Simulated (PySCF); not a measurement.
NMR shielding calculation of C5H6N2O

The run: NMR shielding calculation of C5H6N2O (1-acetylimidazole), SMILES CC(=O)n1ccnc1. Method and program: GIAO OPBE/pcSseg-1 NMR shielding, non-relativistic, gas phase (PySCF 2.14.0).

The geometry comes from this level: GFN2-xTB. It belongs to a series of runs on one base structure; here: OPBE/pcSseg-1; level_shift 0.3. Figures and captions count atoms from 1; the log counts them from 0 in places.

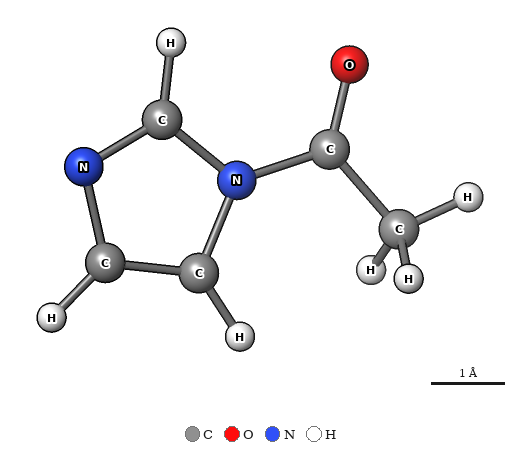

Fig. 1: The structure as given in the input (ball-and-stick view, seen at a tilt).

Input
```
{"job": {"kind": "nmr", "xc": "OPBE", "basis": "pcSseg-1", "pop": true, "scf": {"level_shift": 0.3}}, "charge": 0, "multiplicity": 1}
C     -2.016384    -0.580701     0.047043
C     -1.061919     0.407638     0.657105
O     -1.367052     1.232857     1.475890
N      0.255648     0.312234     0.202620
C      0.816319    -0.551254    -0.719094
C      2.130817    -0.222249    -0.792743
N      2.407520     0.819089     0.052342
C      1.291291     1.116468     0.625920
H     -3.004509    -0.417469     0.468164
H     -1.695323    -1.597442     0.264561
H     -2.057495    -0.448019    -1.032285
H      0.253839    -1.303553    -1.229799
H      2.903365    -0.657912    -1.393573
H      1.143204     1.889841     1.351683
```

The first line tells a small driver script what to run in PySCF; the rest is the geometry in Å.

Run on 1 CPU thread, shared host.

Launched with:
```bash
OMP_NUM_THREADS=1 python <driver script> task.json out
```

The program's output
```
final grid: 121464 points
cycle   1  E = -378.4355834117  dE =  1.470e+00  |g| = 1.023e+00  |ddm| = 3.458e+00
cycle   2  E = -378.2032025574  dE =  2.324e-01  |g| = 1.612e+00  |ddm| = 1.795e+00
cycle   3  E = -378.5984297569  dE = -3.952e-01  |g| = 5.655e-01  |ddm| = 5.909e-01
cycle   4  E = -378.6578573020  dE = -5.943e-02  |g| = 1.780e-01  |ddm| = 3.420e-01
cycle   5  E = -378.6650901954  dE = -7.233e-03  |g| = 3.197e-02  |ddm| = 1.450e-01
cycle   6  E = -378.6654781614  dE = -3.880e-04  |g| = 9.869e-03  |ddm| = 4.037e-02
cycle   7  E = -378.6655202994  dE = -4.214e-05  |g| = 4.484e-03  |ddm| = 1.376e-02
cycle   8  E = -378.6655271731  dE = -6.874e-06  |g| = 1.413e-03  |ddm| = 5.528e-03
cycle   9  E = -378.6655282549  dE = -1.082e-06  |g| = 6.929e-04  |ddm| = 2.483e-03
cycle  10  E = -378.6655285073  dE = -2.524e-07  |g| = 3.790e-04  |ddm| = 1.111e-03
cycle  11  E = -378.6655285779  dE = -7.068e-08  |g| = 2.086e-04  |ddm| = 5.117e-04
cycle  12  E = -378.6655286003  dE = -2.241e-08  |g| = 1.203e-04  |ddm| = 2.672e-04
cycle  13  E = -378.6655286075  dE = -7.160e-09  |g| = 7.086e-05  |ddm| = 1.515e-04
cycle  14  E = -378.6655286102  dE = -2.667e-09  |g| = 3.848e-05  |ddm| = 8.452e-05
cycle  15  E = -378.6655286110  dE = -8.747e-10  |g| = 2.634e-05  |ddm| = 5.003e-05
level shift removed, Fock matrix diagonalised once more
converged SCF energy = -378.6655286110

GIAO shielding tensors (ppm)
atom      isotropic    diamagn.    paramagn.     s11        s22        s33       span
  0 C      163.321     252.056     -88.735    144.023    155.582    190.358     46.336
  1 C       27.365     247.046    -219.681    -74.612     68.903     87.805    162.417
  2 O     -155.912     398.734    -554.646   -521.081   -254.281    307.625    828.706
  3 N       34.420     336.328    -301.907    -57.144     34.430    125.974    183.118
  4 C       74.664     252.659    -177.995     -0.177     84.120    140.050    140.227
  5 C       56.694     256.811    -200.117    -14.562     59.043    125.602    140.164
  6 N      -23.613     332.046    -355.658   -231.336    -90.657    251.156    482.491
  7 C       56.314     249.598    -193.284    -17.022     66.779    119.184    136.207
  8 H       29.405      27.712       1.693     25.409     27.947     34.858      9.449
  9 H       29.037      30.215      -1.179     25.172     28.915     33.024      7.853
 10 H       29.035      30.212      -1.178     25.170     28.915     33.019      7.849
 11 H       24.690      33.666      -8.977     22.114     24.202     27.754      5.640
 12 H       24.460      31.708      -7.248     21.939     24.639     26.802      4.863
 13 H       23.532      30.890      -7.358     19.192     25.166     26.238      7.047
```

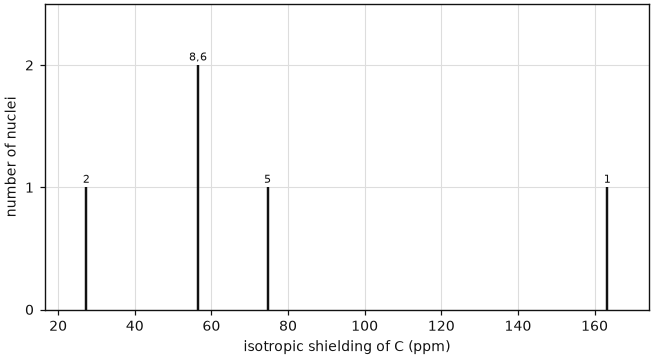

Fig. 2: Isotropic shieldings of the carbon nuclei in this fixed geometry, labelled by atom number; shielding grows to the right, so chemical shift grows to the left. The least shielded is C2 (27.4 ppm), the most shielded C1 (163.3 ppm).

Results in brief

```json
{"quantity": "outcome", "value": "converged"}
{"quantity": "total energy", "value": "−378.665529 hartree"}
{"quantity": "HOMO", "value": "−6.12 eV"}
{"quantity": "LUMO", "value": "−2.30 eV"}
{"quantity": "dipole moment", "value": "3.82 D"}
{"quantity": "isotropic shielding, C", "value": "27.4 to 163.3 ppm"}
{"quantity": "isotropic shielding, O", "value": "−155.9 ppm"}
{"quantity": "isotropic shielding, N", "value": "−23.6 to 34.4 ppm"}
{"quantity": "isotropic shielding, H", "value": "23.5 to 29.4 ppm"}
{"quantity": "wall time", "value": "52 s"}
{"quantity": "peak memory", "value": "0.56 GiB"}
```

Remarks

Settings chosen away from the usual ones: OPBE/pcSseg-1; level_shift 0.3.

Hardware used: one thread of Arm Neoverse N1. The machine was shared with other jobs.
